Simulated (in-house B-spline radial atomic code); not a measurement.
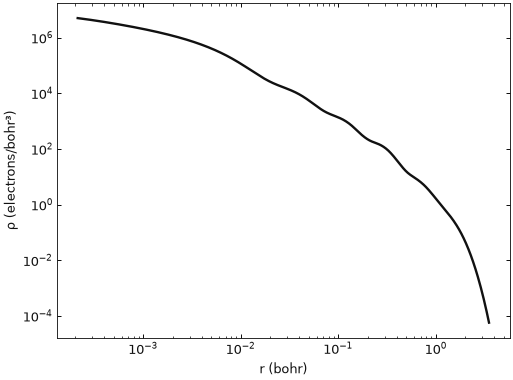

The Pu⁸⁺ ion; electrons: [Kr] 4d9 4f14 5s2 5p6 5d10 5f3 6s2 6p4 (4d3/2: 3, 4d5/2: 6, 5f5/2: 1.2857, 5f7/2: 1.7143, 6p1/2: 1.3333, 6p3/2: 2.6667). Level of theory: Dirac-Hartree-Fock, average of configuration, Fermi nucleus, basis-set limit. Computed with an in-house B-spline radial code.

The plot shows the electron density ρ(r) on a logarithmic scale.

> Read the plot.

The density falls from 5.0×10⁶ electrons/bohr³ at the inner end (r = 0.00021 bohr) to 0.001 at r = 2.91 bohr, a common measure of the size of an atom or ion. The steps in the slope mark the shells; the radial density has its minima at 0.018, 0.072 and 0.20 bohr.

The run behind this took 3.2 s of wall time on one thread (processor not recorded).
